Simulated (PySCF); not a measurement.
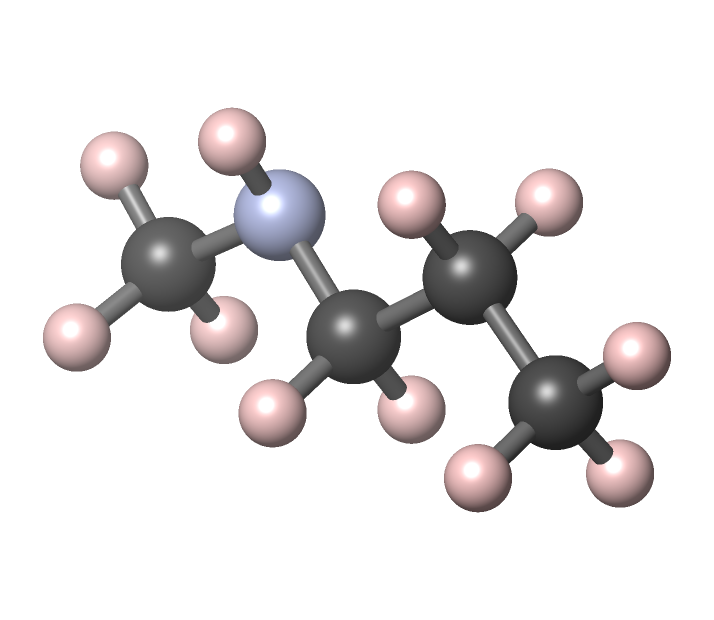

Every bond is drawn as one stick, whatever its order. Colours: carbon dark grey, nitrogen light blue, hydrogen pink.

The computed structure is the end point of a PBE0-D3(BJ)/def2-SVP optimisation. No frequency run is at hand to confirm it as a minimum.

> Count the atoms of each element.

C₄H₁₁N, 16 atoms: 4 carbon, 11 hydrogen and 1 nitrogen.

> Give a SMILES string for it.

CCCNC

More results for the same structure follow; atom numbers are the same in all pictures, views and colours differ.

## Symmetry

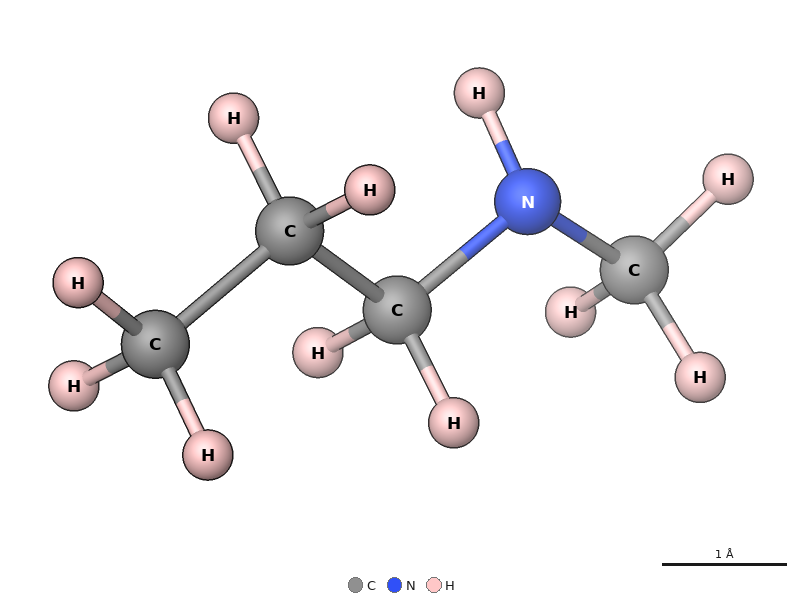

Distant atoms are faded towards the background colour. No frequency run is at hand to confirm it as a minimum. Masses are those of the most abundant isotopes; constants are for the rigid equilibrium geometry.

> Classify the rotor and give the rotational constants (cm⁻¹).

An asymmetric top (C1): A = 0.633, B = 0.0683, C = 0.0649 cm⁻¹. Ray's parameter κ is −0.99, close to the prolate limit.

## Charges

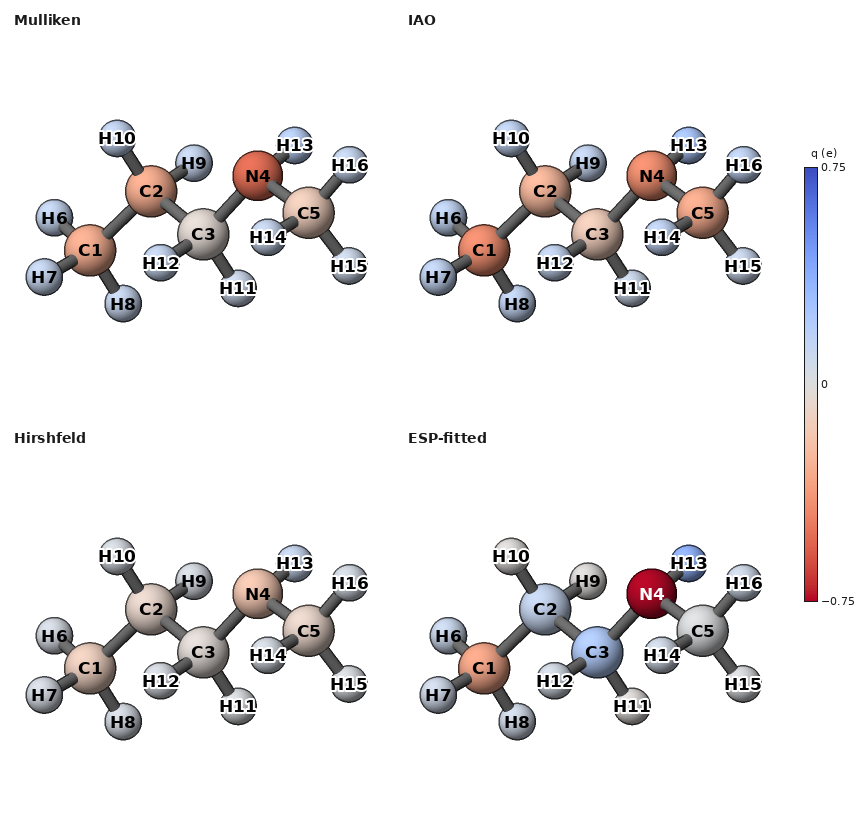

Atomic charges of one calculation by 4 schemes, on one colour scale. No frequency run is at hand to confirm it as a minimum. Level of theory: PBE0/pcSseg-1 (PySCF 2.14.0).

> Which scheme gives the most polar picture (largest mean size of the charges)?

The IAO charges are the largest in size here, and the Hirshfeld charges the smallest.

> On which atom do the schemes disagree most?

On N4 (from −0.74 to −0.17 e).

List the charges (e), one line for each set of equivalent atoms.

```json
{"atom": "C1", "Mulliken": "−0.28", "IAO": "−0.41", "Hirshfeld": "−0.11", "ESP-fitted": "−0.31"}
{"atom": "C2", "Mulliken": "−0.29", "IAO": "−0.25", "Hirshfeld": "−0.07", "ESP-fitted": "0.11"}
{"atom": "C3", "Mulliken": "−0.04", "IAO": "−0.13", "Hirshfeld": "−0.03", "ESP-fitted": "0.21"}
{"atom": "N4", "Mulliken": "−0.51", "IAO": "−0.41", "Hirshfeld": "−0.17", "ESP-fitted": "−0.74"}
{"atom": "C5", "Mulliken": "−0.12", "IAO": "−0.30", "Hirshfeld": "−0.07", "ESP-fitted": "0.01"}
{"atom": "H6", "Mulliken": "0.12", "IAO": "0.14", "Hirshfeld": "0.04", "ESP-fitted": "0.09"}
{"atom": "H7", "Mulliken": "0.11", "IAO": "0.13", "Hirshfeld": "0.04", "ESP-fitted": "0.06"}
{"atom": "H8", "Mulliken": "0.11", "IAO": "0.13", "Hirshfeld": "0.04", "ESP-fitted": "0.06"}
{"atom": "H9", "Mulliken": "0.11", "IAO": "0.12", "Hirshfeld": "0.03", "ESP-fitted": "−0.01"}
{"atom": "H10", "Mulliken": "0.12", "IAO": "0.14", "Hirshfeld": "0.04", "ESP-fitted": "−0.01"}
{"atom": "H11", "Mulliken": "0.09", "IAO": "0.09", "Hirshfeld": "0.02", "ESP-fitted": "−0.01"}
{"atom": "H12", "Mulliken": "0.11", "IAO": "0.13", "Hirshfeld": "0.03", "ESP-fitted": "0.05"}
{"atom": "H13", "Mulliken": "0.17", "IAO": "0.23", "Hirshfeld": "0.11", "ESP-fitted": "0.35"}
{"atom": "H14", "Mulliken": "0.11", "IAO": "0.14", "Hirshfeld": "0.04", "ESP-fitted": "0.06"}
{"atom": "H15", "Mulliken": "0.08", "IAO": "0.10", "Hirshfeld": "0.02", "ESP-fitted": "0.01"}
{"atom": "H16", "Mulliken": "0.11", "IAO": "0.14", "Hirshfeld": "0.04", "ESP-fitted": "0.07"}
```

## Bond orders

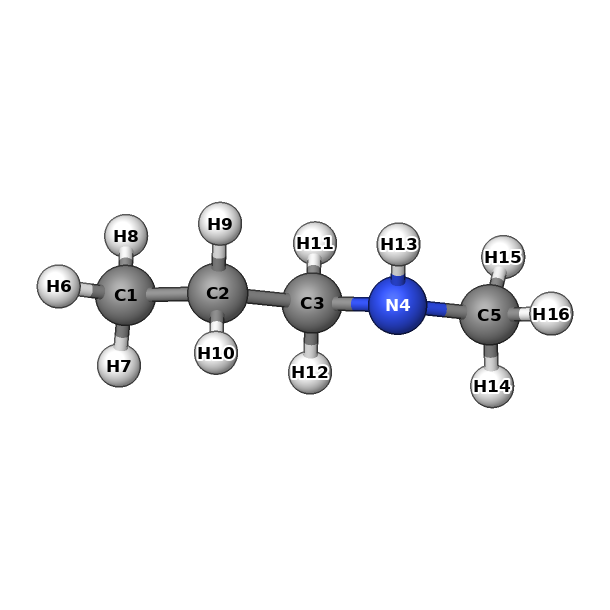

Every bond is drawn as one stick. No frequency run is at hand to confirm it as a minimum. Method: PBE0/pcSseg-1 (PySCF 2.14.0).

List the Mayer bond orders of C1–C2, C2–C3, C3–N4, N4–C5 (bonds between heavy atoms, one of each equivalent set).

| bond | Mayer order | length (Å) |
| --- | --- | --- |
| C1–C2 | 1.06 | 1.519 |
| C2–C3 | 1.03 | 1.520 |
| C3–N4 | 0.98 | 1.442 |
| N4–C5 | 1.01 | 1.439 |

## Dipole moment

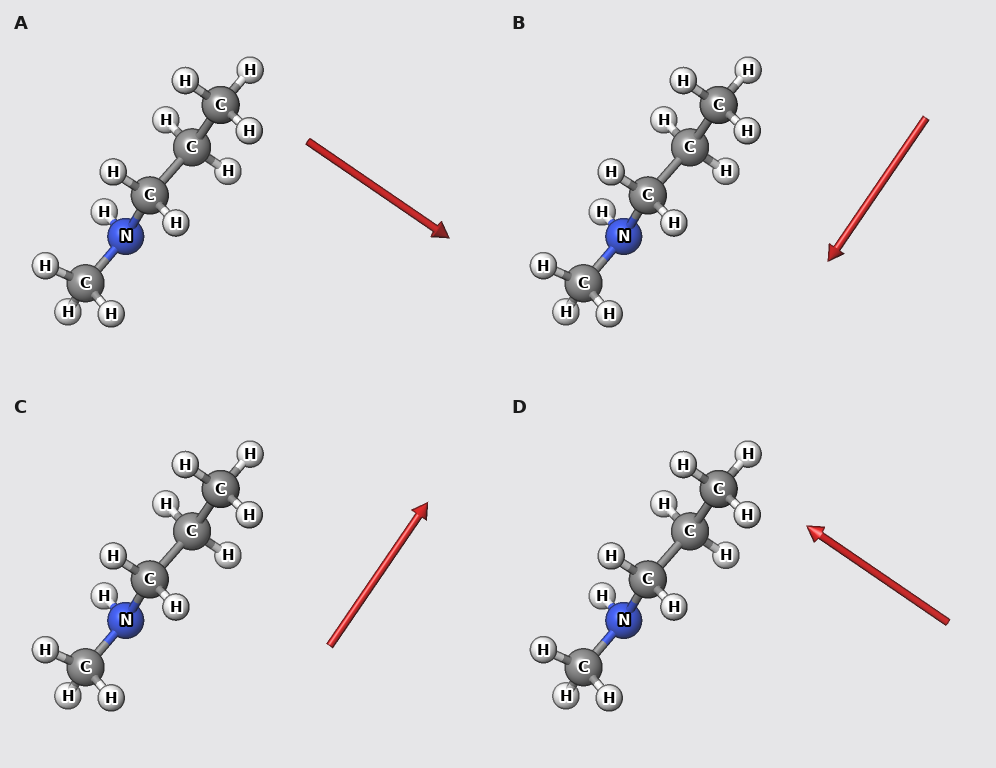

The same molecule four times, each with an arrow. No frequency run is at hand to confirm it as a minimum. Properties computed with PBE0/pcSseg-1, gas phase (PySCF 2.14.0).

> Which arrow points along the dipole moment, from the negative to the positive end?

D. The dipole moment is 0.88 D.

## NMR shielding

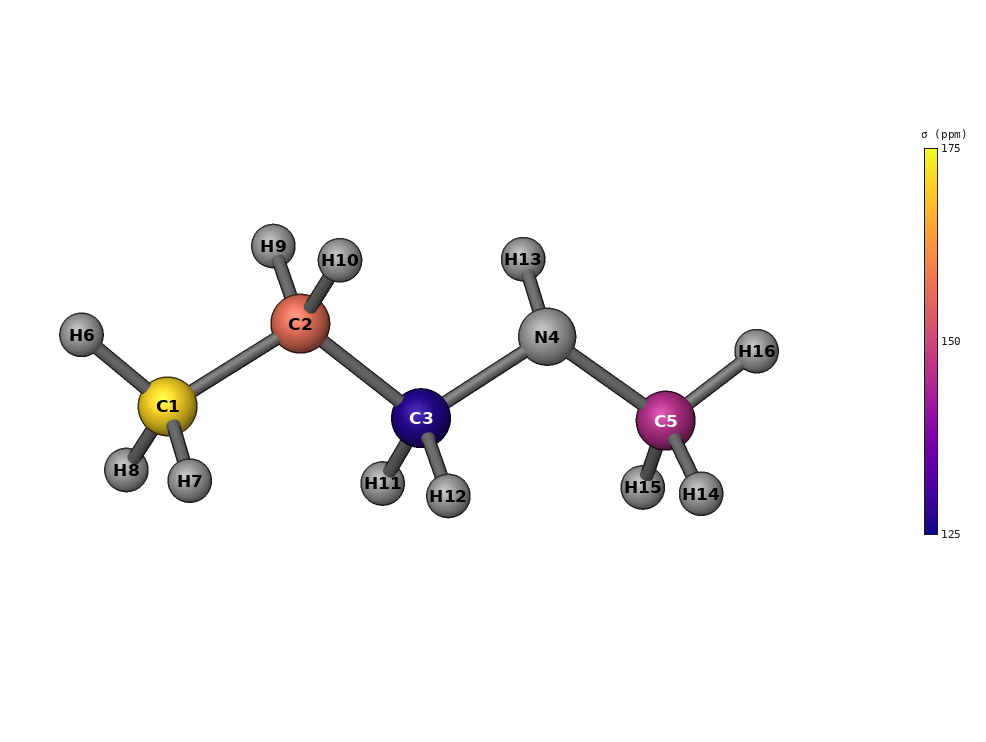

Atoms are coloured by their isotropic NMR shieldings (C only, the others grey). No frequency run is at hand to confirm it as a minimum. Properties computed with GIAO PBE0/pcSseg-1 NMR shielding, non-relativistic, gas phase (PySCF 2.14.0).

> Which C atom is the most shielded (lowest chemical shift)?

C1 (170.8 ppm).

> Which C atom is the least shielded (highest chemical shift)?

C3 (126.9 ppm).

> How wide is the range of C shifts?

43.9 ppm.

Give the isotropic NMR shieldings of the C atoms atom by atom.

```json
{"atom": "C1", "σ (ppm)": "170.8"}
{"atom": "C2", "σ (ppm)": "156.9"}
{"atom": "C3", "σ (ppm)": "126.9"}
{"atom": "C5", "σ (ppm)": "145.9"}
```

Mulliken values depend strongly on the basis set and can even reverse the polarity of a bond.

Wall times with 16 atoms in the input: PBE0/pcSseg-1 NMR shielding, 13 s; PBE0-D3(BJ)/def2-SVP geometry optimisation, 31 s. They ran on one thread of Intel Xeon at 2.3 GHz. The times give a sense of scale, and aren't a controlled comparison. The hosts were shared with other jobs, which can slow a run.
